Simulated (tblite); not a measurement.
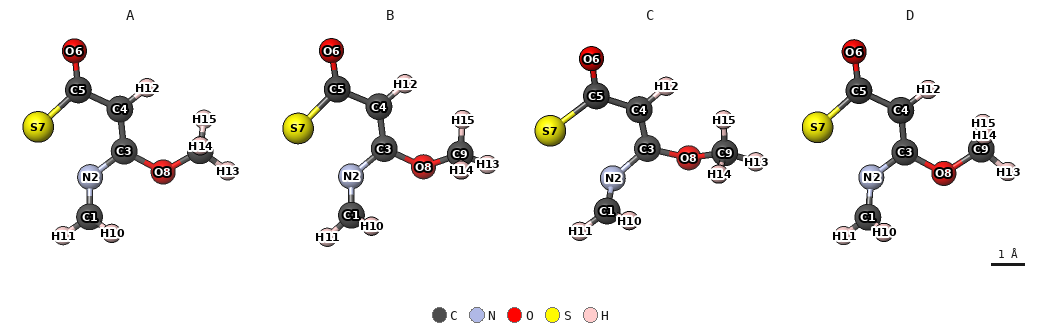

4 geometries from one relaxation of C5H6NO2S (charge −1), in shuffled order. A ball-and-stick model, seen face on.

Theory: GFN2-xTB geometry optimisation, gas phase in tblite 0.8.0. 

**Put them in the order of the run, from the start to the converged end.**

C, B, A, D. They are steps 0, 34, 62, 109, at +24.4 kcal/mol, +3.17 kcal/mol, +1.51 kcal/mol relative to the last. The largest move after the best rigid fit is that of H14, 1.22 Å. By element the largest moves are H 1.22 Å, O 0.84 Å, C 0.49 Å, S 0.26 Å, N 0.21 Å. Some distances before and after: N2–S7 2.603 → 2.412 Å, C5–S7 1.803 → 1.725 Å, N2–C3 1.429 → 1.356 Å, C4–H12 1.114 → 1.080 Å. Among the angles between lasting bonds that change: N2–C3–O8 123.9° → 111.9°, C4–C5–S7 122.6° → 112.8°, O8–C9–H13 115.6° → 106.0°. Groups turn about C3–O8 by about 60°, N2–C3 by about 35°. Over 109 geometry steps the energy falls by 24.4 kcal/mol. Cost: 0.85 s on 1 thread of Arm Neoverse V1 (shared host).
